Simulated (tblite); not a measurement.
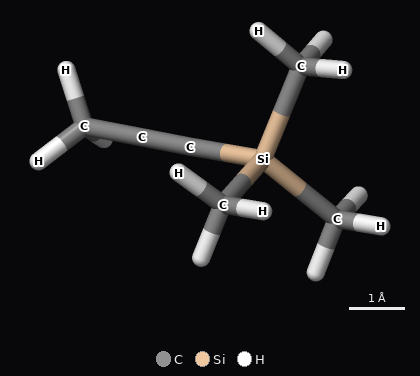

Figure 1. The input geometry (stick view, seen at a tilt).

## Frequency calculation, with input and output: C6H12Si

System: C6H12Si (1-(trimethylsilyl)propyne).
Method: GFN2-xTB harmonic vibrations, gas phase (tblite 0.8.0).

**What the program printed**
```
mode    cm-1     km/mol
  1       1.0      0.00
  2      73.3      0.44
  3      73.8      0.42
  4      91.1      0.00
  5     107.7      0.00
  6     112.5      0.00
  7     166.1      0.01
  8     167.8      0.02
  9     183.8      7.76
 10     237.6     22.60
 11     238.2     22.35
 12     325.2      5.59
 13     325.6      5.65
 14     505.3     20.81
 15     664.3     28.96
 16     739.1     18.69
 17     740.0     18.29
 18     786.3      0.02
 19     792.3      5.86
 20     793.4      5.45
 21     859.3    207.77
 22     859.8    207.19
 23     864.2    300.18
 24    1016.3      5.09
 25    1016.6      5.11
 26    1101.1     10.50
 27    1375.1     11.29
 28    1375.3     11.18
 29    1377.9      2.28
 30    1383.1      1.24
 31    1452.4      5.86
 32    1453.0      5.89
 33    1485.7      0.00
 34    1491.2      0.02
 35    1491.4      0.02
 36    1492.1      0.04
 37    1492.5      0.03
 38    1498.8      0.01
 39    2322.4    215.52
 40    3000.3     20.77
 41    3001.5     20.74
 42    3008.3     30.00
 43    3032.4      6.00
 44    3033.9      4.63
 45    3038.8     99.79
 46    3040.6      3.19
 47    3042.4     22.75
 48    3043.5     10.86
 49    3044.3     30.80
 50    3048.5     68.20
 51    3049.1     54.24
ZPE 412.210  H(298)-E 446.918  G(298)-E 310.895 kJ/mol  S 456.22 J/(mol K)
```

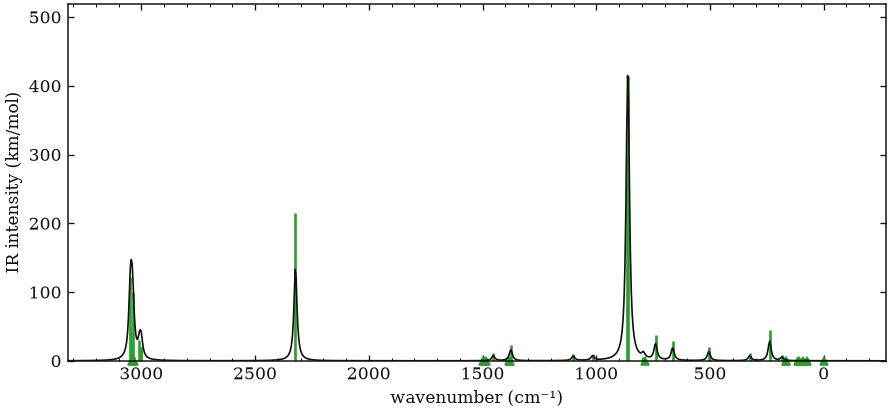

Figure 2. Harmonic infrared spectrum, unscaled: sticks (degenerate modes added up, dark ones marked on the axis) with a Lorentzian envelope of 16 cm⁻¹ full width, scaled to the tallest stick. 51 modes from 1 to 3049 cm⁻¹, none imaginary. The strongest line is at 860 cm⁻¹ (415 km/mol).

This output came from the following input.

**The input**
```
{"job": {"kind": "ir", "xc": "GFN2-xTB", "basis": "xTB"}, "charge": 0, "multiplicity": 1}
C      3.681060     0.031207    -0.136285
C      2.236164     0.010778    -0.072797
C      1.032213    -0.008890    -0.020256
Si    -0.821593    -0.011551     0.036257
C     -1.478310    -0.990108    -1.463136
C     -1.398270    -0.835922     1.656360
C     -1.420559     1.797296    -0.040109
H      4.024129     0.991399    -0.521751
H      4.035740    -0.761241    -0.795291
H      4.100811    -0.120425     0.858043
H     -1.151621    -2.025176    -1.429110
H     -2.564393    -0.988252    -1.494929
H     -1.121538    -0.564563    -2.396227
H     -1.070545    -1.869728     1.707098
H     -2.481258    -0.829911     1.741608
H     -0.997389    -0.322189     2.524642
H     -1.069552     2.286687    -0.943638
H     -1.049735     2.367938     0.805990
H     -2.504962     1.861154    -0.031394
```

The first line tells a small driver script what to run in tblite; the rest is the geometry in Å.

Run as:
```bash
OMP_NUM_THREADS=1 python <driver script> task.json out
```

**Summary**

```tsv
quantity	value
outcome	converged
total energy	−560.8741 eV
zero-point energy	98.5200 kcal/mol
hardware	1 CPU thread, shared host
wall time	0.61 s
peak memory	0.19 GiB
```

Hardware: one thread of Arm Neoverse V2. The machine was shared with other jobs.
